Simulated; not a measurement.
# Where the states of amorphous Si₀.₂₅Ge₀.₇₅ lie

Amorphous Si₀.₂₅Ge₀.₇₅. The cell has 72 atoms. It was melted and quenched with a classical force field, then relaxed with the functional used here. A PBE calculation by the program (a plane-wave cutoff of 420 eV and the Γ point alone). The curves show what each element contributes.

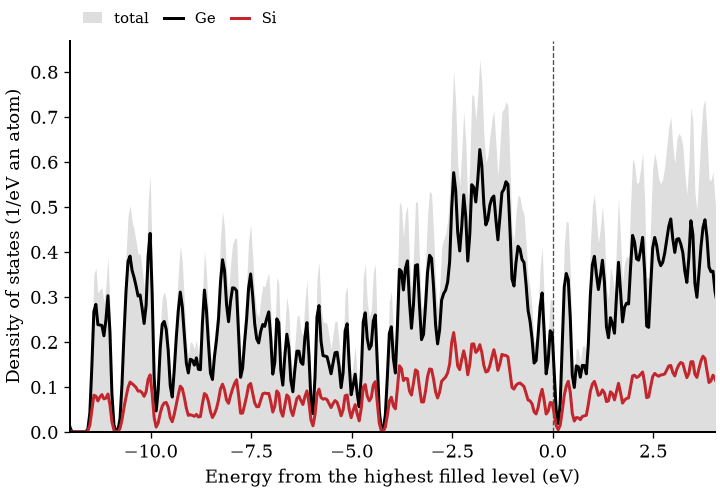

The gap between the highest filled and the lowest empty level is 0.3 eV. Only the Γ point was run; other k-points may narrow this a little. The uppermost 1.5 eV of filled states are mostly Ge p (about 70 %), then Si p (20 %). In the first eV above the gap, Ge p has the largest share (about 55 %). 12 of the 72 atoms have more or fewer than four neighbours, which can put levels into the gap; larger, better annealed samples have fewer of them, and their measured gaps are wider. PBE as a rule gives too small a gap. This cell is one sample of the disorder; single levels at the edges of the gap, and with them its width, differ from sample to sample.

Cost of the run (SCF and DOS, PBE, SiGe3, 72 atoms, k-mesh 1×1×1, cutoff 420 eV): 52 s of wall time on 4 threads of Arm Neoverse V1, shared host.
